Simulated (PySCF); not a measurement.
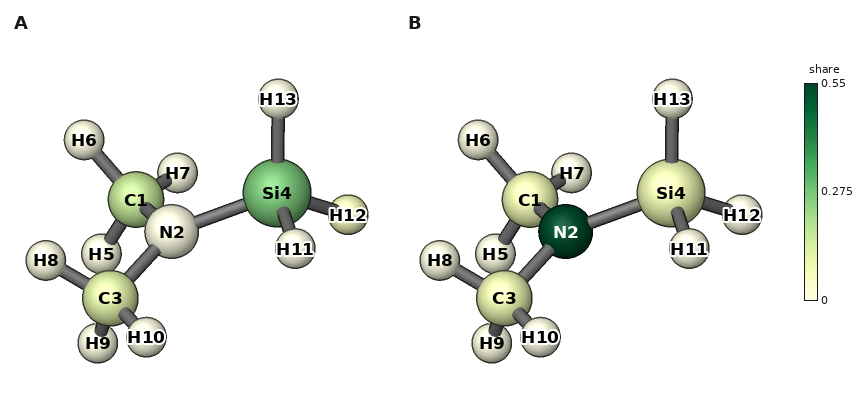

Each panel colours the atoms by their Löwdin share in one orbital (up to four of the largest shares; other atoms are shown as zero). Geometry: a frame of a GFN2-xTB molecular-dynamics simulation, not a minimum. Method: PBE0/def2-SVPD (PySCF 2.14.0).

### The panels show the HOMO, LUMO, in some order. Which is which?

A: LUMO, 0.43 eV; Si4 0.27, C1 0.17, C3 0.11, H12 0.06
B: HOMO, −6.26 eV; N2 0.54, Si4 0.09, C3 0.08, C1 0.08

The TDDFT PBE0/def2-SVPD run behind this (13 atoms in its input) took 24 s of wall time on one thread (processor not recorded).
